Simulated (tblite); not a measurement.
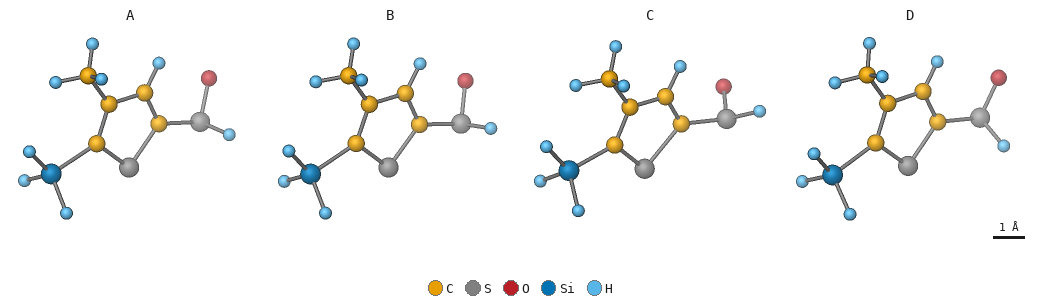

4 geometries from one relaxation of C$_{5}$H$_{8}$OS$_{2}$Si, in shuffled order. Style: ball-and-stick. Shown at a tilt.

Computed with tblite 0.8.0, GFN2-xTB geometry optimisation, gas phase. 

> Order the frames from highest to lowest energy.

C, B, A, D. They are steps 0, 62, 72, 114, at +1.303 eV, +0.037 eV, +0.022 eV relative to the last. An H atom moves most after the best rigid fit: 1.29 Å. By element the largest moves are H 1.29 Å, O 1.24 Å, S 0.32 Å, C 0.22 Å, Si 0.19 Å. Near-neighbour distances that change, for instance: C–S 1.888 → 1.728 Å, C–S 1.682 → 1.742 Å, C–Si 1.823 → 1.879 Å, C–C 1.364 → 1.417 Å. Bond angles that change, for instance: C–S–H 108.3° → 91.0°, C–C–S 103.5° → 111.8°, C–S–O 113.6° → 105.6°. Among other motions, torsion angles change about C–S by about 65°. Over 114 geometry steps the energy falls by 1.303 eV.

Cost: the GFN2-xTB geometry optimisation behind this (17 atoms in its input) needed 1.1 s (wall time) on one thread of Arm Neoverse V1, with a peak memory of 0.18 GiB. The host was shared, so the time is rough.
